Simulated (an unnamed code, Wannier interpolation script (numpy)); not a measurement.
**honeycomb Bi sheet capped with H on both sides: spin Hall conductivity from Wannier functions**

How well does honeycomb Bi sheet capped with H on both sides turn a charge current into a spin current?

Calculated with the unnamed code; PBE, plane waves, spinors with spin–orbit coupling; Wannier interpolation.

### 1. Starting point

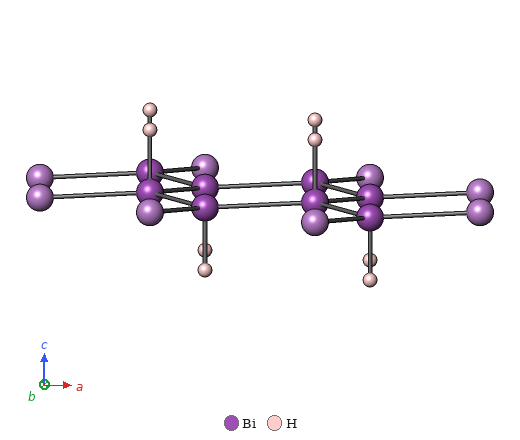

Start, viewed nearly edge on; bismuth purple, hydrogen pink. 2×2×1 cells are drawn. Some periodic images of atoms are drawn too.

The cell holds 4 atoms: 2 Bi and 2 H. Cell: a = 5.428 Å, b = 5.428 Å, c = 16.730 Å, α = 90.0°, β = 90.0°, γ = 120.0°. own sheet built from covalent radii, 13 A of vacuum; start for a relaxation. Vacuum lies along c.

 

### 2. Coarse relaxation

The built sheet is only a guess, so atoms and in-plane cell are relaxed first, cheaply: no spin–orbit coupling and a coarse mesh. The height of the cell is held.

File input.yaml:

```yaml
crystal:
  lattice:
    - [5.4275, 0.0, 0.0]
    - [-2.71375, 4.700353, 0.0]
    - [0.0, 0.0, 16.73]
  atoms:
    - { symbol: Bi, position: [0.33333333, 0.66666667, 0.50448296] }
    - { symbol: Bi, position: [0.66666667, 0.33333333, 0.49551704] }
    - { symbol: H, position: [0.33333333, 0.66666667, 0.61147639] }
    - { symbol: H, position: [0.66666667, 0.33333333, 0.38852361] }
kpoints:
  mp_grid: { grid: [4, 4, 1] }
scf:
  occupations: { method: fermi_dirac, width: 0.05 }
  max_iter: 100
hamiltonian:
  xc: pbe
relax:
  adjacent_minimum: "off"
  f_tol: 0.05
  max_steps: 40
  cell: { fix: [c, alpha, beta] }
```

The run is started by

```bash
> dft run input.yaml --threads 4 --pin off --max-ram 10240MiB --backend cpu --events-out ev --progress --plain --runs-dir out
```

Numbers of over 12 decimals in the logs are rounded to 6 here.

The log of the run:

```text
Engine: dft, aarch64-unknown-linux-gnu
Pseudopotentials: kind: paw
Pseudopotential: Bi, paw, valence charge 15, recommended cutoff 420 eV (normal), Bi.paw
Pseudopotential: H, paw, valence charge 1, recommended cutoff 420 eV (normal), H.paw
Functional definition: PBE
  parameter kappa = 0.804
  parameter beta = 0.066725
  exchange = pbe_x(kappa = kappa, mu = beta*pi^2/3)
[...]
cell:  # Å, volume = 441.0437 Å³
    - [5.517312, 0.0, 0]
    - [-2.758656, 4.778132, 0]
    - [0, 0, 16.73]
  atoms:
    - { symbol: Bi, position: [0.333333, 0.666667, 0.497324] }
    - { symbol: Bi, position: [0.666667, 0.333333, 0.502676] }
    - { symbol: H, position: [0.333333, 0.666667, 0.605692] }
    - { symbol: H, position: [0.666667, 0.333333, 0.394308] }
[key lines of the parts left out:]
SCF converged after 6 iterations
Free energy (F): -24823.707021 eV
Fermi energy:    -1.578351 eV
P = ⅓ Tr σ = -0.0047 GPa (-0.047 kbar)
```

It took 3.4 s on 4 threads of Arm Neoverse V2, shared host; peak memory 0.57 GiB.

Step by step:

```tsv
step	energy less that of the first step (eV)	largest force component (eV/Å)	pressure (GPa)	volume (Å³)
1	0.0000	0.5933	0.37	426.80
2	-0.0297	0.5972	-0.12	435.25
3	-0.0605	0.0948	0.05	435.41
4	-0.0628	0.0113	0.03	438.52
5	-0.0630	0.0018	-0.01	441.04
6*	-0.0642	0.0021	0.00	441.04
```

Relaxation steps marked * repeat the geometry before them on a plane-wave basis chosen anew for their cell, so energy and pressure can jump there.

The run keeps the 12 symmetry operations that it works with, so distortions that break them were not tested.

```tsv
cell as run	before	after	change
a (Å)	5.428	5.517	+1.7 %
b (Å)	5.428	5.517	+1.7 %
```

The atoms that moved most (Å, along periodic axes as changes of fractional coordinates times the final cell, across vacuum about the mean position):

```tsv
atom	dx	dy	dz	length
Bi1	0.000	0.000	-0.120	0.120
Bi2	0.000	0.000	0.120	0.120
H4	0.000	0.000	0.097	0.097
H3	0.000	0.000	-0.097	0.097
```

The relaxed structure:

```xyz
4
Lattice="5.5173 0.0000 0.0000 -2.7587 4.7781 0.0000 0.0000 0.0000 16.7300" Properties=species:S:1:pos:R:3
Bi    0.0000    3.1854    8.3202
Bi    2.7587    1.5927    8.4098
H     0.0000    3.1854   10.1332
H     2.7587    1.5927    6.5968
```

### 3. Relaxation

A finer mesh and a tighter force limit carry the relaxation on; a new start also renews the basis for the changed cell.

File input.yaml:

```yaml
crystal:
  lattice:
    - [5.5173117626, 0.0, 0.0]
    - [-2.7586558813, 4.778132147, 0.0]
    - [0.0, 0.0, 16.73]
  atoms:
    - { symbol: Bi, position: [0.3333333333, 0.6666666667, 0.4973243715] }
    - { symbol: Bi, position: [0.6666666667, 0.3333333333, 0.5026756285] }
    - { symbol: H, position: [0.3333333333, 0.6666666667, 0.6056920664] }
    - { symbol: H, position: [0.6666666667, 0.3333333333, 0.3943079336] }
kpoints:
  mp_grid: { grid: [5, 5, 1] }
scf:
  occupations: { method: fermi_dirac, width: 0.05 }
  max_iter: 100
hamiltonian:
  xc: pbe
relax:
  adjacent_minimum: "off"
  f_tol: 0.01
  max_steps: 60
  cell: { fix: [c, alpha, beta] }
```

The log of the run:

```text
[...]
Crystal: 4 atoms, lattice volume = 441.044 Å³
Basis set: ecut = 420 eV, 8629 PW (Γ), exchange–correlation on 80×80×240 points (8 copies of the dense FFT grid, shifted against one another)
Bands: 20, of which v1, the nominal top of the filled ones, is band 16 counted from 1 (15 counted from 0)
Symmetry: 12 space group operations
[...]
k-points: 5 of 25
[...]
--- Relaxed structure (1 steps of the walk, 1 accepted, 1 SCFs on fresh bases) ---
[...]
cell:  # Å, volume = 441.0437 Å³
    - [5.517312, 0.0, 0.0]
    - [-2.758656, 4.778132, 0.0]
    - [0.0, 0.0, 16.73]
  atoms:
    - { symbol: Bi, position: [0.333333, 0.666667, 0.4973243715] }
    - { symbol: Bi, position: [0.666667, 0.333333, 0.5026756285] }
    - { symbol: H, position: [0.333333, 0.666667, 0.6056920664] }
    - { symbol: H, position: [0.666667, 0.333333, 0.3943079336] }
[key lines of the parts left out:]
SCF converged after 4 iterations
Free energy (F): -24823.733034 eV
Fermi energy:    -1.527308 eV
P = ⅓ Tr σ = -0.0325 GPa (-0.325 kbar)
```

It took 1.4 s on 4 threads; peak memory 0.62 GiB.

Little changed from the start: no atom moved by 0.005 Å and no cell edge by 0.1 %.

The relaxations use PAW potentials, the runs below norm-conserving ones.

### 4. The state with spin–orbit coupling

Without spin–orbit coupling the spin Hall conductivity of a non-magnetic crystal vanishes, so the run uses two-component states. It also sets the energy scale for the windows of the Wannier step. A path through the zone is solved too, as a test for the model.

input.yaml, as its differences from that of step 3:

```diff
@@ -12,11 +12,25 @@
   mp_grid: { grid: [5, 5, 1] }
+  band_path:
+    path:
+      - [0.0, 0.0, 0.0]
+      - [0.5, 0.0, 0.0]
+      - [0.3333333333, 0.3333333333, 0.0]
+      - [0.0, 0.0, 0.0]
+    npoints: 15
 scf:
   occupations: { method: fermi_dirac, width: 0.05 }
-  max_iter: 100
+  n_extra_bands: 10
+  max_iter: 120
 hamiltonian:
   xc: pbe
-relax:
-  adjacent_minimum: "off"
-  f_tol: 0.01
-  max_steps: 60
-  cell: { fix: [c, alpha, beta] }
+  pseudopotentials: { kind: nc_fr }
+magnetization:
+  noncollinear: true
+  spin_orbit: true
+basis:
+  ecutwfc: 780.0
+output:
+  write_bands: true
+  eigenvalues: true
+checkpoint:
+  write: ck
```

The log of the run:

```text
Warning: basis.ecutwfc = 780 eV is below the records' recommended 979.609905 eV, and the density's cutoff is lower with it unless basis.ecutrho_ratio is high enough to keep the records' density cutoff: compare with a run at a higher cutoff
[...]
non-collinear run that drives no moment, with spin-orbit: no starting moment large enough to seed its density (crystal.atoms[].spin), no starting occupations that ask for one, no magnetisation constraint and no magnetic field, so the semilocal B_xc is pinned to zero
Crystal: 4 atoms, lattice volume = 441.044 Å³
Basis set: ecut = 780 eV, 21869 PW (Γ)
Bands: 42, of which v1, the nominal top of the filled ones, is band 32 counted from 1 (31 counted from 0)
Symmetry: 12 space group operations + 12 with time reversal
[...]
k-points: 5 of 25
Projection manifold: j_resolved (fully-relativistic pseudo-atomic orbitals)
[...]
SCF iter   1: F=—  HF=-4474.638004 eV  |F-HF|=—  |Δ(HF+E_count)|=         —  Δρ=1.88e-2  dr2=1.69e0  dr2_m=0.00e0 (ungated)  ethr=3.10e-3  |M|=0.00e0 ∫|m|=0.00e0 μB  |m|>n=0.0e0 m-floor=0.0e0 τ_xc=0.0e0  β_m=0.30  ⟨swp⟩=13.8  Hψ=697  notcnv=0
[...]
spin=Noncollinear: Resta preconditioning applied to the charge; magnetization (m_x, m_y, m_z) channels mix plain (no charge-response kernel on spin).
SCF iter   2: F=—  HF=-4474.262054 eV  |F-HF|=—  |Δ(HF+E_count)|=   3.76e-1  Δρ=1.08e-2  dr2=5.56e-1  dr2_m=0.00e0 (ungated)  ethr=3.10e-3  |M|=0.00e0 ∫|m|=0.00e0 μB  |m|>n=0.0e0 m-floor=0.0e0 τ_xc=0.0e0  β_m=0.49  ⟨swp⟩=2.8  Hψ=166  notcnv=0  defer=6
[...]
SCF iter   8: F=-4474.081004 eV  HF=-4474.081004 eV  |F-HF|=6.55e-9  |Δ(HF+E_count)|=   1.27e-7  Δρ=1.15e-6  dr2=5.39e-9  dr2_m=0.00e0 (ungated)  ethr=3.13e-10  |M|=0.00e0 ∫|m|=0.00e0 μB  |m|>n=0.0e0 m-floor=0.0e0 τ_xc=0.0e0  ⟨swp⟩=14.0  Hψ=402  notcnv=0
SCF 1 converged in 8 iterations: F = -4474.081004 eV  dr2 = 5.39e-9
NSCF: frozen V_eff on 46 k-points
SCF converged after 8 iterations
Magnetization: |M| = 0.0000 μB,  M = (+0.0000, +0.0000, +0.0000) μB
Absolute magnetization: 0.0000 μB (∫|m|)
  site 0: m = (+0.0000, +0.0000, +0.0000) μB, |m| = 0.0000 μB  (R = 0.75 Å)
  site 1: m = (+0.0000, +0.0000, +0.0000) μB, |m| = 0.0000 μB  (R = 0.75 Å)
  site 2: m = (+0.0000, +0.0000, +0.0000) μB, |m| = 0.0000 μB  (R = 0.75 Å)
  site 3: m = (+0.0000, +0.0000, +0.0000) μB, |m| = 0.0000 μB  (R = 0.75 Å)
Free energy (F): -4474.081004 eV
[...]
Internal energy: -4474.081004 eV  (E = F + TS)
E sigma→0 (E₀):  -4474.081004 eV
Entropy (-TS):   -0.000000 eV (-0.000 meV/atom)
Fermi energy:    -1.794262 eV
[...]
--- Band table (eV; the first three rows and the last of 5) ---
  k-point 0: bands = [... 28 lower, -3.9377, -3.9377, -3.2848, -3.2848, -1.1188, -1.1188, 0.0802, 0.0802, ... 6 higher]
  k-point 1: bands = [... 28 lower, -4.0229, -4.0229, -3.3758, -3.3758, -0.6945, -0.6945, 0.2631, 0.2631, ... 6 higher]
  k-point 2: bands = [... 28 lower, -4.2933, -4.2933, -3.3494, -3.3494, 0.0990, 0.0990, 0.9422, 0.9422, ... 6 higher]
  k-point 4: bands = [... 28 lower, -4.6475, -4.6475, -2.5592, -2.5592, -0.4165, -0.4165, 1.0934, 1.0934, ... 6 higher]
```

The job ended after 67 s (4 threads; peak memory 3.5 GiB; 4.5 min of CPU time).

Read from the output:

```yaml
fermi_energy: -1.794 eV
gap_the_smaller_of_mesh_and_path: 1.004 eV
```

The run, held to time reversal, converged; its Fermi energy lies at -1.79 eV on this program's zero.

The cutoff lies under the one recommended for these potentials, to save time; total energies need not be converged at it.

### 5. Topological invariants

The run restarts from the converged density, follows the filled states over planes of the zone, and reads parities where the symmetry of the state allows it.

input.yaml, the sections that differ from step 4:

```yaml
kpoints:
  mp_grid: { grid: [5, 5, 1] }
checkpoint:
  read: ck
output:
  topological_invariants: true
# crystal, scf, hamiltonian, magnetization, basis: as in step 4
```

The log of the run:

```text
[...]
Crystal: 4 atoms, lattice volume = 441.044 Å³
Basis set: ecut = 780 eV, 21869 PW (Γ)
Bands: 42, of which v1, the nominal top of the filled ones, is band 32 counted from 1 (31 counted from 0)
Symmetry: 12 space group operations + 12 with time reversal
[...]
k-points: 5 of 25
[...]
--- Topological invariants of the lowest 32 bands, as many as the electrons (of this functional, at the state reached) ---
  two sampled axes: the sheet's index is ν = 1
  bands 32 and 33 are separated throughout the plane, as estimated from the states at the SCF's k-points
  smallest direct gap kept (no minimum is searched for): 1.3419 eV, known to 6.9e-4 eV, at k = (0.3354, 0.3354, 0.0000) in reciprocal vectors
  plane       ν
  k3 = 0      1
[key lines of the parts left out:]
Converged-ψ floor refinement (derivative, response, wavefunction or occupation consumer): ⟨swp⟩=7.0  Hψ=908  notcnv=0
SCF converged after 3 iterations
Magnetization: |M| = 0.0000 μB,  M = (+0.0000, +0.0000, +0.0000) μB
Free energy (F): -4474.081004 eV
Fermi energy:    -1.794250 eV
```

Run time: 47 s. Hardware: 4 threads; peak memory 2.7 GiB; 2.6 min of CPU time.

Planes of the zone:

```tsv
normal	place	result
b3	centre	ν = 1
```

Odd-parity filled bands at the time-reversal-invariant points:

```tsv
k	odd bands
(0.0, 0.0, 0.0)	14
(0.0, 0.5, 0.0)	16
(0.5, 0.0, 0.0)	16
(0.5, 0.5, 0.0)	16
```

The Z₂ index is 1: the filled bands are those of a quantum spin Hall system, with protected edge states across the direct gap.

(Part 1 of 2 ends here.)

[Logs and program files are shortened in this print: banners, set-up blocks, solver, clock and traceback lines can be left out without a mark of their own.]

[Logs are printed without paths, hosts, clocks, repeated set-up lines and the standing remarks that a program may print on its own settings, such as how far it seeks lower states.]

[Hosts, paths, dates, database ids (printed as entryN), source tags and the programs' standing remarks are cut or masked in the printed files.]

[Where a cell is said to come from a database of computed structures, the database is the Materials Project.]

[Lattice constants of own cells that a recipe calls measured were typed without a cited source.]
